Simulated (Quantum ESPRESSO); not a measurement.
# Band structure of BN

A single layer of BN with a hexagonal cell, flat, a = 2.511 Å in the plane. These bands were calculated in Quantum ESPRESSO with the PBE functional (a plane-wave cutoff of 980 eV). Dots are the computed points. Zero is the top of the valence band.

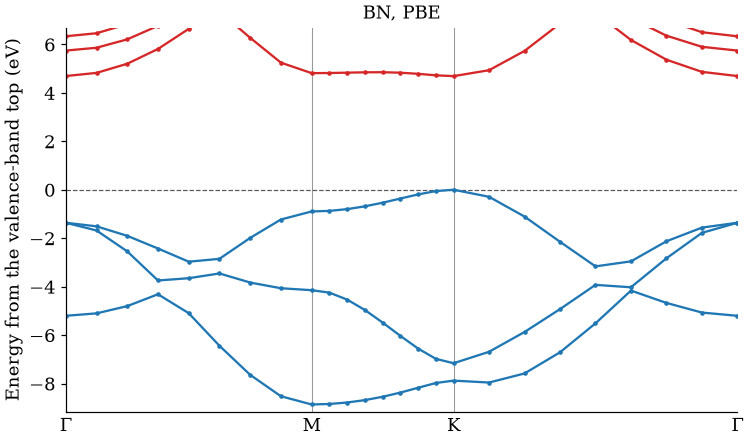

Both band edges lie at K on this path. The gap is 4.69 eV and direct on this path, to within 0.01 eV. The uppermost set of filled bands, three in number, spans 8.9 eV on these lines. PBE as a rule gives too small a gap, so the measured one is probably larger.

| point | highest filled (eV) | lowest empty (eV) | difference (eV) |
| --- | --- | --- | --- |
| Γ | −1.36 | 4.69 | 6.06 |
| M | −0.90 | 4.81 | 5.71 |
| K | 0.00 | 4.69 | 4.69 |

Wall times in the study that this comes from, which may hold more runs than are used here (Quantum ESPRESSO's pw.x, PBE, BN, 2 atoms, cutoff 72 Ry), all on 4 MPI ranks of Arm Neoverse V1, shared host:

| run | k-mesh | wall time |
| --- | --- | --- |
| SCF | 15×15×1 | 5.6 s |
| bands at fixed density | – | 3.2 s |

Each time is that of one step. Some steps read the files of earlier runs, which need not all be listed here.

[This study's Quantum ESPRESSO runs used version 7.5.]
